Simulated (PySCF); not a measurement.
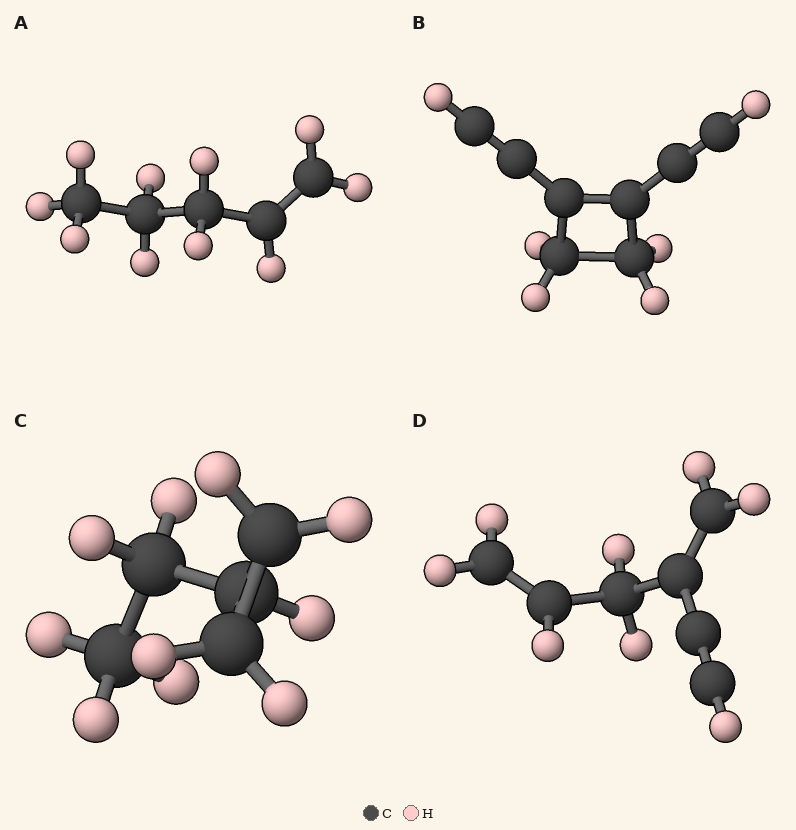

Simulated data, not a measurement (program: PySCF).

```xyz
15
charge 0, multiplicity 1
C     2.4531    0.9072    0.2891
C     1.6218   -0.0533   -0.0672
C     0.2725   -0.2745    0.5363
C    -0.8386   -0.1156   -0.5065
C    -2.2154   -0.3483    0.1020
H     2.2052    1.6084    1.0695
H     3.4159    1.0343   -0.1759
H     1.8922   -0.7426   -0.8573
H     0.1099    0.4330    1.3519
H     0.2245   -1.2870    0.9487
H    -0.7905    0.8907   -0.9287
H    -0.6743   -0.8251   -1.3207
H    -2.4030    0.3632    0.9032
H    -2.9921   -0.2296   -0.6500
H    -2.2858   -1.3529    0.5140
```

### Which picture belongs to the input above?

A. The file holds C5H10, `C=CCCC`.

Cost: 4 timed runs behind this (inputs of 14 to 15 atoms) took 18 to 33 s of wall time each, on one thread (processor not recorded).
